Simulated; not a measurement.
# TaTi3: what a guessed cell relaxes into, part 4 of 4

Where does this trial cell of TaTi3 go when cell and atoms are let free?

DFT PBE, scalar-relativistic, plane waves, PAW. Earlier steps stand in the parts before.

## 6. Final relaxation

The end of the coarse run is made exact in the group found at a tolerance of 0.06 Å and reduced to its primitive cell.

input.yaml

```yaml
crystal:
  lattice:
    - [5.5546304146, 0.0, 0.0]
    - [-2.7773152073, 4.8104510476, 0.0]
    - [0.0, 0.0, 2.6304355368]
  atoms:
    - { symbol: Ti, position: [0.5, 0.0, 0.0] }
    - { symbol: Ti, position: [0.0, 0.5, 0.0] }
    - { symbol: Ti, position: [0.5, 0.5, 0.0] }
    - { symbol: Ta, position: [0.0, 0.0, 0.5] }
basis:
  ecutwfc: 420
kpoints:
  mp_grid: { grid: [12, 12, 18] }
hamiltonian:
  xc: pbe
scf:
  occupations: { method: gaussian, width: 0.1 }
output:
  forces: true
  stress: true
  eigenvalues: true
relax:
  adjacent_minimum: "off"
  f_tol: 0.01
  max_steps: 80
  cell: { stress_tol: 0.05 }
```

Launch:

```bash
dft run input.yaml --threads 1 --pin off --max-ram 2560MiB --backend cpu --events-out ev --progress --plain --runs-dir out
```

Log:

```text
Warning: RAYON_NUM_THREADS=1 ignored (pool sized by the plan → 1); use --threads N
Engine: dft, x86_64-unknown-linux-gnu
Pseudopotentials: kind: paw
Pseudopotential: Ti, paw, valence charge 12, recommended cutoff 420 eV (normal), Ti.paw
Pseudopotential: Ta, paw, valence charge 13, recommended cutoff 420 eV (normal), Ta.paw
Functional definition: PBE
  parameter kappa = 0.804
  parameter beta = 0.06672455060314922
  exchange = pbe_x(kappa = kappa, mu = beta*pi^2/3)
  correlation = pbe_c(beta = beta)
Crystal: 4 atoms, lattice volume = 70.286 Å³
Basis set: ecut = 420 eV, 1377 PW (Γ), exchange–correlation on 80×80×36 points (8 copies of the dense FFT grid, shifted against one another)
Bands: 30, of which v1, the nominal top of the filled ones, is band 25 counted from 1 (24 counted from 0)
Symmetry: 24 space group operations
Space group: P6/mmm (ITA 191), of the structure as read, at distance tolerance 4.1e-5 Å
k-points: 190 of 2592
Non-local potential: Ti, projectors of the file, l = 0: 3, l = 1: 2, l = 2: 3, l = 3: 1
Non-local potential: Ta, projectors of the file, l = 0: 3, l = 1: 2, l = 2: 2, l = 3: 1
PAW form: soft (Blöchl's): semilocal exchange-correlation on the pseudo side does not see the compensation charge
PAW one-centre angular grid: Ti, 590 points (default); XC on 64 Gauss nodes
PAW one-centre angular grid: Ta, 590 points (default); XC on 64 Gauss nodes
Initial density: superposition of atomic densities (neutral atoms: chi_scale 0, normalization atom), corrected by the library's trained network
Initial wavefunctions: pseudopotential atomic-orbital guess
Functional: x = pbe(κ = 0.804, μ = 0.2195149727645171), c = pbe(β = 0.06672455060314922)
SCF iter   1: F=—  HF=-17430.480987 eV  |F-HF|=—  |Δ(HF+E_count)|=         —  Δρ=6.90e-3  dr2=3.91e-2  ethr=1.77e-3  ⟨swp⟩=4.3  Hψ=22385  notcnv=0
preconditioner: auto → Kerker (q_TF=auto, 2.569 Å⁻¹)  [metal: Δε(μ)=0.001 eV  Ē_g=2.843 eV  σ=0.100 eV  W_gap=0.01  n_scr=14 (ndim 8)  ℏωp=18.3 eV  f_vac=0.000  D(μ)=7.56/eV (n_scr^D=98)]
SCF iter   2: F=—  HF=-17430.474566 eV  |F-HF|=—  |Δ(HF+E_count)|=   6.42e-3  Δρ=3.17e-3  dr2=8.08e-3  ethr=7.98e-5  ⟨swp⟩=1.0  Hψ=7225  notcnv=0
SCF iter   3: F=—  HF=-17430.473272 eV  |F-HF|=—  |Δ(HF+E_count)|=   1.29e-3  Δρ=7.56e-4  dr2=4.21e-4  ethr=1.65e-5  ⟨swp⟩=1.9  Hψ=6496  notcnv=0
SCF iter   4: F=—  HF=-17430.473197 eV  |F-HF|=—  |Δ(HF+E_count)|=   7.53e-5  Δρ=1.20e-4  dr2=8.32e-6  ethr=8.59e-7  ⟨swp⟩=2.0  Hψ=6825  notcnv=0
SCF iter   5: F=—  HF=-17430.473235 eV  |F-HF|=—  |Δ(HF+E_count)|=   3.86e-5  Δρ=3.91e-5  dr2=6.74e-7  ethr=1.70e-8  ⟨swp⟩=2.3  Hψ=7742  notcnv=0
SCF iter   6: F=-17430.473235 eV  HF=-17430.473235 eV  |F-HF|=2.00e-9  |Δ(HF+E_count)|=   3.05e-8  Δρ=6.64e-6  dr2=2.54e-8  ethr=2.04e-10  ⟨swp⟩=6.6  Hψ=21262  notcnv=0
SCF 1 converged in 6 iterations: F = -17430.473235 eV  dr2 = 2.54e-8
relax step   1: F+E_penalty+E_count = -17430.47323518 eV  Δ(F+E_penalty+E_count) = +0.000e0 eV  max|allowed force component| = 4.273e-30 eV/Å  Δτ_max = 0.0000 Å  P = +0.326 GPa  Ω = 70.286 Å³  (6 SCF iters, dr2 threshold 1.00e-7 eV, accepted)
Crystal: 4 atoms, lattice volume = 70.639 Å³
Initial density: handed on by an earlier stage of this run
Initial wavefunctions: those handed on with the density
iter 1 solved again at ethr=2.02e-7 eV; its pass at ethr=3.10e-3 eV (dr2=9.92e-5 eV) is discarded
SCF iter   1: F=—  HF=-17430.473352 eV  |F-HF|=—  |Δ(HF+E_count)|=         —  Δρ=3.42e-4  dr2=1.29e-4  ethr=2.02e-7  ⟨swp⟩=2.2  Hψ=30485  notcnv=0
preconditioner: auto → Kerker (q_TF=auto, 2.567 Å⁻¹)  [metal: Δε(μ)=0.001 eV  Ē_g=2.827 eV  σ=0.100 eV  W_gap=0.01  n_scr=14 (ndim 8)  ℏωp=18.2 eV  f_vac=0.000  D(μ)=7.70/eV (n_scr^D=98)]
SCF iter   2: F=—  HF=-17430.473385 eV  |F-HF|=—  |Δ(HF+E_count)|=   3.32e-5  Δρ=1.59e-4  dr2=2.16e-5  ethr=2.02e-7  ⟨swp⟩=1.3  Hψ=5796  notcnv=0
SCF iter   3: F=—  HF=-17430.473382 eV  |F-HF|=—  |Δ(HF+E_count)|=   2.86e-6  Δρ=3.76e-5  dr2=1.13e-6  ethr=4.42e-8  ⟨swp⟩=1.7  Hψ=6135  notcnv=0
iter 4 did not close the SCF: its close was put off for the readings that it lacked (scf_convergence_deferred on its scf_iter line)
SCF iter   4: F=-17430.473382 eV  HF=-17430.473382 eV  |F-HF|=2.51e-8  |Δ(HF+E_count)|=   2.86e-7  Δρ=7.08e-6  dr2=4.76e-8  ethr=2.30e-9  ⟨swp⟩=2.1  Hψ=6915  notcnv=0
iter 5 did not close the SCF: its close was put off for the readings that it lacked (scf_convergence_deferred on its scf_iter line)
SCF iter   5: F=-17430.473382 eV  HF=-17430.473382 eV  |F-HF|=2.80e-9  |Δ(HF+E_count)|=   6.47e-9  Δρ=2.65e-6  dr2=4.51e-9  ethr=9.72e-11  ⟨swp⟩=2.8  Hψ=10148  notcnv=0
SCF iter   6: F=-17430.473382 eV  HF=-17430.473382 eV  |F-HF|=3.64e-11  |Δ(HF+E_count)|=  8.37e-10  Δρ=5.66e-7  dr2=1.53e-10  ethr=9.21e-12  ⟨swp⟩=1.1  Hψ=15230  notcnv=0
SCF 2 converged in 6 iterations: F = -17430.473382 eV  dr2 = 1.53e-10
relax step   2: F+E_penalty+E_count = -17430.47338196 eV  Δ(F+E_penalty+E_count) = -1.468e-4 eV  max|allowed force component| = 5.785e-30 eV/Å  Δτ_max = 0.0000 Å  P = -0.292 GPa  Ω = 70.639 Å³  energy of the carried Pulay correction = -6.095e-5 eV  (6 SCF iters, dr2 threshold 4.00e-7 eV, accepted)
Crystal: 4 atoms, lattice volume = 70.519 Å³
iter 1 solved again at ethr=5.18e-8 eV; its pass at ethr=3.10e-3 eV (dr2=2.54e-5 eV) is discarded
SCF iter   1: F=—  HF=-17430.473652 eV  |F-HF|=—  |Δ(HF+E_count)|=         —  Δρ=2.24e-4  dr2=3.35e-5  ethr=5.18e-8  ⟨swp⟩=2.1  Hψ=30091  notcnv=0
preconditioner: auto → Kerker (q_TF=auto, 2.568 Å⁻¹)  [metal: Δε(μ)=0.006 eV  Ē_g=2.832 eV  σ=0.100 eV  W_gap=0.04  n_scr=14 (ndim 8)  ℏωp=18.2 eV  f_vac=0.000  D(μ)=7.72/eV (n_scr^D=98)]
SCF iter   2: F=—  HF=-17430.473691 eV  |F-HF|=—  |Δ(HF+E_count)|=   3.98e-5  Δρ=1.04e-4  dr2=7.70e-6  ethr=5.18e-8  ⟨swp⟩=1.1  Hψ=5716  notcnv=0
iter 3 did not close the SCF: its close was put off for the readings that it lacked (scf_convergence_deferred on its scf_iter line)
SCF iter   3: F=-17430.473690 eV  HF=-17430.473690 eV  |F-HF|=9.30e-8  |Δ(HF+E_count)|=   1.61e-6  Δρ=2.08e-5  dr2=3.06e-7  ethr=1.57e-8  ⟨swp⟩=1.5  Hψ=5997  notcnv=0
iter 4 did not close the SCF: its close was put off for the readings that it lacked (scf_convergence_deferred on its scf_iter line)
SCF iter   4: F=-17430.473690 eV  HF=-17430.473690 eV  |F-HF|=1.42e-9  |Δ(HF+E_count)|=   5.56e-8  Δρ=4.05e-6  dr2=8.51e-9  ethr=6.25e-10  ⟨swp⟩=1.7  Hψ=6173  notcnv=0
iter 5 did not close the SCF: its close was put off for the readings that it lacked (scf_convergence_deferred on its scf_iter line)
SCF iter   5: F=-17430.473690 eV  HF=-17430.473690 eV  |F-HF|=4.26e-10  |Δ(HF+E_count)|=  2.58e-10  Δρ=1.01e-6  dr2=6.66e-10  ethr=1.74e-11  ⟨swp⟩=2.2  Hψ=8331  notcnv=0
SCF iter   6: F=-17430.473690 eV  HF=-17430.473690 eV  |F-HF|=7.28e-12  |Δ(HF+E_count)|=  8.37e-11  Δρ=2.47e-7  dr2=3.90e-11  ethr=1.36e-12  ⟨swp⟩=1.1  Hψ=16301  notcnv=0
SCF 3 converged in 6 iterations: F = -17430.473690 eV  dr2 = 3.90e-11
relax step   3: F+E_penalty+E_count = -17430.47368963 eV  Δ(F+E_penalty+E_count) = -3.077e-4 eV  max|allowed force component| = 1.788e-29 eV/Å  Δτ_max = 0.0000 Å  P = -0.080 GPa  Ω = 70.519 Å³  energy of the carried Pulay correction = -4.041e-5 eV  (6 SCF iters, dr2 threshold 4.00e-7 eV, accepted)
[... 11 lines left out ...]
relax step   4: F+E_penalty+E_count = -17430.47437829 eV  Δ(F+E_penalty+E_count) = -6.887e-4 eV  max|allowed force component| = 6.574e-30 eV/Å  Δτ_max = 0.0000 Å  P = +0.211 GPa  Ω = 70.361 Å³  energy of the carried Pulay correction = -1.384e-5 eV  (6 SCF iters, dr2 threshold 1.36e-7 eV, accepted)
[... 13 lines left out ...]
relax step   5: F+E_penalty+E_count = -17430.47997096 eV  Δ(F+E_penalty+E_count) = -5.593e-3 eV  max|allowed force component| = 5.257e-29 eV/Å  Δτ_max = 0.0000 Å  P = +1.513 GPa  Ω = 69.758 Å³  energy of the carried Pulay correction = +8.644e-5 eV  (6 SCF iters, dr2 threshold 4.00e-7 eV, accepted)
[... 12 lines left out ...]
relax step   6: F+E_penalty+E_count = -17430.47181360 eV  Δ(F+E_penalty+E_count) = +8.157e-3 eV  max|allowed force component| = 4.838e-29 eV/Å  Δτ_max = 0.0000 Å  P = +2.938 GPa  Ω = 69.202 Å³  energy of the carried Pulay correction = +1.782e-4 eV  (6 SCF iters, dr2 threshold 4.00e-7 eV, rejected (line search))
[... 13 lines left out ...]
relax step   7: F+E_penalty+E_count = -17430.48687951 eV  Δ(F+E_penalty+E_count) = -6.909e-3 eV  max|allowed force component| = 2.051e-29 eV/Å  Δτ_max = 0.0000 Å  P = +0.890 GPa  Ω = 70.158 Å³  energy of the carried Pulay correction = +1.540e-5 eV  (8 SCF iters, accepted)
[... 13 lines left out ...]
relax step   8: F+E_penalty+E_count = -17430.48560506 eV  Δ(F+E_penalty+E_count) = +1.274e-3 eV  max|allowed force component| = 2.842e-29 eV/Å  Δτ_max = 0.0000 Å  P = -0.157 GPa  Ω = 70.884 Å³  energy of the carried Pulay correction = -1.134e-4 eV  (6 SCF iters, dr2 threshold 4.00e-7 eV, rejected (line search))
[... 12 lines left out ...]
relax step   9: F+E_penalty+E_count = -17430.49067074 eV  Δ(F+E_penalty+E_count) = -3.791e-3 eV  max|allowed force component| = 4.207e-30 eV/Å  Δτ_max = 0.0000 Å  P = -0.011 GPa  Ω = 70.726 Å³  energy of the carried Pulay correction = -8.416e-5 eV  (8 SCF iters, accepted)
Basis set: ecut = 420 eV, 1371 PW (Γ), exchange–correlation on 80×80×40 points (8 copies of the dense FFT grid, shifted against one another)
Initial wavefunctions: pseudopotential atomic-orbital guess (no wavefunctions were taken with the density)
iter 1 solved again at ethr=3.06e-8 eV; its pass at ethr=3.10e-3 eV (dr2=1.50e-5 eV) is discarded
SCF iter   1: F=—  HF=-17430.490833 eV  |F-HF|=—  |Δ(HF+E_count)|=         —  Δρ=2.25e-4  dr2=9.46e-7  ethr=3.06e-8  ⟨swp⟩=3.5  Hψ=37250  notcnv=0
preconditioner: auto → Kerker (q_TF=auto, 2.566 Å⁻¹)  [metal: Δε(μ)=0.004 eV  Ē_g=2.796 eV  σ=0.100 eV  W_gap=0.02  n_scr=14 (ndim 8)  ℏωp=18.2 eV  f_vac=0.000  D(μ)=7.44/eV (n_scr^D=98)]
SCF iter   2: F=—  HF=-17430.490846 eV  |F-HF|=—  |Δ(HF+E_count)|=   1.35e-5  Δρ=1.14e-4  dr2=2.58e-7  ethr=1.93e-9  ⟨swp⟩=1.0  Hψ=5722  notcnv=0
SCF iter   3: F=—  HF=-17430.490866 eV  |F-HF|=—  |Δ(HF+E_count)|=   1.99e-5  Δρ=3.07e-6  dr2=1.21e-9  ethr=5.26e-10  ⟨swp⟩=2.2  Hψ=8214  notcnv=0
SCF iter   4: F=—  HF=-17430.490866 eV  |F-HF|=—  |Δ(HF+E_count)|=   9.39e-9  Δρ=5.75e-7  dr2=6.82e-11  ethr=2.48e-12  ⟨swp⟩=2.2  Hψ=9904  notcnv=0
iter 5 did not close the SCF: its close was put off for the readings that it lacked (scf_convergence_deferred on its scf_iter line)
SCF iter   5: F=-17430.490866 eV  HF=-17430.490866 eV  |F-HF|=0.00e0  |Δ(HF+E_count)|=  1.27e-10  Δρ=7.69e-8  dr2=4.46e-12  ethr=1.00e-12  ⟨swp⟩=1.0  Hψ=5701  notcnv=0
SCF iter   6: F=-17430.490866 eV  HF=-17430.490866 eV  |F-HF|=7.28e-12  |Δ(HF+E_count)|=  7.28e-12  Δρ=1.69e-8  dr2=2.15e-13  ethr=1.00e-12  ⟨swp⟩=2.9  Hψ=17745  notcnv=0
SCF 10 converged in 6 iterations: F = -17430.490866 eV  dr2 = 2.15e-13
relax step  10: F+E_penalty+E_count = -17430.49086616 eV  Δ(F+E_penalty+E_count) = -1.954e-4 eV  max|allowed force component| = 1.104e-29 eV/Å  Δτ_max = 0.0000 Å  P = -0.001 GPa  Ω = 70.726 Å³  stress off target by 3.54e-2 GPa  SCF on the basis re-selected at this cell (its energy is not comparable with the rows above)  (6 SCF iters)
basis re-selected at this cell: Δ(F+E_penalty+E_count) = -1.954e-4 eV, ΔP = +0.010 GPa vs the last step (what re-selecting the basis moved, of the pressure what is left beyond the Pulay correction that the steps carried, after the strain that the cell walked since its last selection, with what the two solves' SCF thresholds leave and, on support functions, any second-order correction that the steps lacked; it is no measure of the basis error at this ecutwfc). The dense FFT grid was sized anew with the basis: this SCF ran on 40×40×20 points, the steps before it on 40×40×18, so part of this shift can come from that change (see relax.cell in the input reference). This SCF's stress stands 3.54e-2 GPa from its target on what of the cell is left free (relax.cell.stress_tol is 5.00e-2 GPa) and its largest allowed force component is 1.10e-29 eV/Å (relax.f_tol is 1.00e-2 eV/Å): within both
SCF converged after 6 iterations
Free energy (F): -17430.490866 eV
Harris-Foulkes:  -17430.490866 eV  (|F-HF|=7.28e-12)
Internal energy: -17430.453689 eV  (E = F + TS)
E sigma→0 (E₀):  -17430.472278 eV
Entropy (-TS):   -0.037177 eV (-9.294 meV/atom)
Fermi energy:    14.463454 eV
--- Per-component energies (eV) ---
  E_band       = -585.500221
  E_kinetic    = 1183.917771
  E_local      = -3043.711564  (includes V_loc(G=0)·N_el)
  E_nonlocal   = 40.112186
  E_hartree    = 1215.261537
  E_xc         = -510.503905
  E_vxc        = -569.406667  (∫ρ·V_xc dr)
  E_paw        = -11540.148863  (= ΣΔE_a)
  E_vpaw       = -626.935532  (= ΣTr[D̂ρ^β])
  E_aug_tail   = 0.000517  (compensation charges beyond the density's cutoff)
  E_ewald      = -4775.381368
  E_smearing   = -0.037177  (= −TS)
  E_closure    = -0.000000  (closes the sum)
  Σ components = -17430.490866   (vs F -17430.490866, Δ=0.00e0)
--- Forces (eV/Å), atoms counted from 1 ---
  atom   1  Ti     0.00000000     0.00000000     0.00000000
  atom   2  Ti     0.00000000    -0.00000000     0.00000000
  atom   3  Ti    -0.00000000     0.00000000     0.00000000
  atom   4  Ta     0.00000000     0.00000000     0.00000000
  max |Σ_I F_I| component: 6.31e-30 eV/Å
--- Stress (GPa, compression-positive) ---
       -0.018896      -0.000000       0.000000
       -0.000000      -0.018896       0.000000
        0.000000       0.000000       0.035355
  P = ⅓ Tr σ = -0.0008 GPa (-0.008 kbar)
--- Band table (eV; the first three rows and the last of 190) ---
  k-point 0: bands = ["-52.8898", "-42.0906", "-41.9594", "-41.9594", "-19.4974", "-19.4974", "-18.8454", "-18.8243", "-18.3871", "-18.3871", "-18.0462", "-18.0193", "-17.9651", "-17.9651", "-17.9468", "-17.9468", "7.8844", "10.9681", "11.6831", "11.6831", "12.7520", "14.2008", "14.2008", "14.6237", "15.3373", "15.4586", "15.4586", "15.9151", "15.9151", "16.0426"]
  k-point 1: bands = ["-52.8874", "-42.0883", "-41.9572", "-41.9572", "-19.4916", "-19.4916", "-18.8807", "-18.8216", "-18.3868", "-18.3868", "-18.0651", "-18.0176", "-17.9821", "-17.9821", "-17.9456", "-17.9456", "7.9722", "11.0659", "11.7406", "11.7406", "12.7927", "14.2655", "14.2655", "14.7125", "14.9416", "15.2914", "15.2914", "15.9382", "15.9382", "16.0375"]
  k-point 2: bands = ["-52.8805", "-42.0816", "-41.9509", "-41.9509", "-19.4746", "-19.4746", "-18.9815", "-18.8139", "-18.3861", "-18.3861", "-18.1192", "-18.0307", "-18.0307", "-18.0128", "-17.9421", "-17.9421", "8.2278", "11.3402", "11.9080", "11.9080", "12.9154", "14.3526", "14.4523", "14.4523", "14.9150", "14.9150", "14.9833", "15.7900", "15.7900", "16.0106"]
  k-point 189: bands = ["-52.8101", "-41.9498", "-41.9498", "-41.8862", "-19.9604", "-19.3174", "-19.3174", "-18.5491", "-18.5491", "-18.5113", "-18.4179", "-18.4179", "-18.2496", "-18.0871", "-18.0871", "-18.0219", "11.6640", "11.7096", "11.7096", "12.5049", "12.5049", "13.8689", "13.8689", "14.7022", "14.7022", "14.9325", "15.1454", "16.0991", "16.7595", "16.7595"]
--- Relaxed structure (9 steps of the walk, 7 accepted, 1 SCFs on fresh bases) ---
  F+E_penalty+E_count = -17430.49086616 eV   max|allowed force component| = 1.104e-29 eV/Å   (the final SCF, on the basis selected at the relaxed cell)
  cell:  # Å, volume = 70.7262 Å³
    - [5.445039695477104, 0.0, 0.0]
    - [-2.722519847738552, 4.715542700897856, 0.0]
    - [0.0, 0.0, 2.754530490187084]
  atoms:
    - { symbol: Ti, position: [0.5, 4.822088745215096e-37, 0.0] }
    - { symbol: Ti, position: [0.0, 0.5, 0.0] }
    - { symbol: Ti, position: [0.5, 0.5, 0.0] }
    - { symbol: Ta, position: [2.375240289223739e-38, 1.1338424887397657e-36, 0.5] }
```

Wall time 6.9 min (1 thread of AMD EPYC, shared host); peak memory 0.64 GiB.

The steps of the relaxation:

| step | E - E(step 1) (eV/cell) | largest force component (eV/Å) | pressure (GPa) | volume (Å³) |
| --- | --- | --- | --- | --- |
| 1 | 0.0000 | 0.0000 | 0.33 | 70.29 |
| 2 | -0.0001 | 0.0000 | -0.29 | 70.64 |
| 3 | -0.0005 | 0.0000 | -0.08 | 70.52 |
| 4 | -0.0011 | 0.0000 | 0.21 | 70.36 |
| 5 | -0.0067 | 0.0000 | 1.51 | 69.76 |
| 6 | 0.0014 | 0.0000 | 2.94 | 69.20 |
| 7 | -0.0136 | 0.0000 | 0.89 | 70.16 |
| 8 | -0.0124 | 0.0000 | -0.16 | 70.88 |
| 9 | -0.0174 | 0.0000 | -0.01 | 70.73 |
| 10 | -0.0176 | 0.0000 | 0.00 | 70.73 |

Step 1 is the start. Step 10 repeats the geometry before it on a plane-wave basis chosen anew for that cell, so its energy need not be comparable with the rows above. Steps 6, 8 were tried and not accepted.

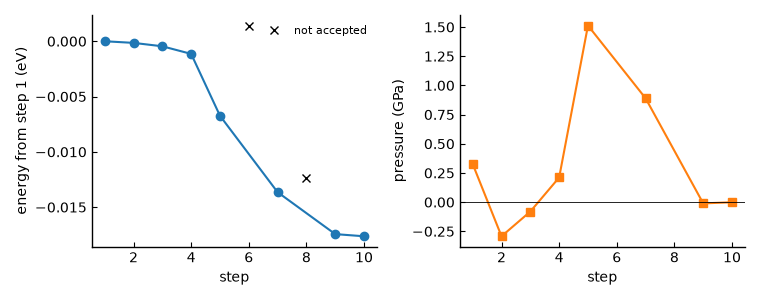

Energy and pressure along the relaxation.

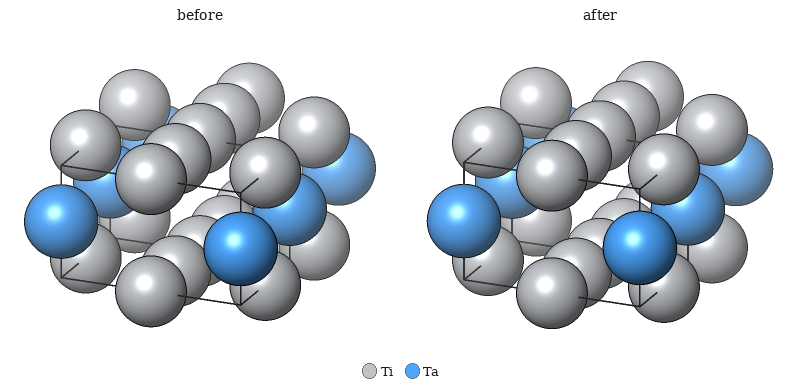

The structure before (left) and after (right) the relaxation, drawn at the same scale.

|  | before | after | change |
| --- | --- | --- | --- |
| a (Å) | 5.555 | 5.445 | -2.0 % |
| b (Å) | 5.555 | 5.445 | -2.0 % |
| c (Å) | 2.630 | 2.755 | +4.7 % |
| volume (Å³/atom) | 17.57 | 17.68 | +0.6 % |
| shortest distance (Å) | 2.630 | 2.723 | +3.5 % |
| space group (0.01 Å) | P6/mmm | P6/mmm | same |

The run keeps the 24 symmetry operations of the start, so it could not have lowered the symmetry.

## 7. Results

What follows sums up all 4 parts. Changes of volume or cell count from the first structure of part 1.

```
                              quantity                                                                       value
symmetry at the end (tolerance 0.05 Å)                                                space group P6/mmm (No. 191)
                     conventional cell  a = 5.445 Å, b = 5.445 Å, c = 2.755 Å, α = 90.00°, β = 90.00°, γ = 120.00°
                                volume                                                               17.68 Å³/atom
              energy over the elements                                                               +0.19 eV/atom
                       gap on the mesh                                                                none (metal)
```

In words: The space group P6/mmm (No. 191) is kept, and the volume per atom grows by 7.6 % from the first guess. The formation energy is positive, so the separate elements lie lower. No finished test with a distortion of lower symmetry is shown, so the end may be a saddle point. Spin-orbit coupling is left out for Ta. Other magnetic orders were not searched.
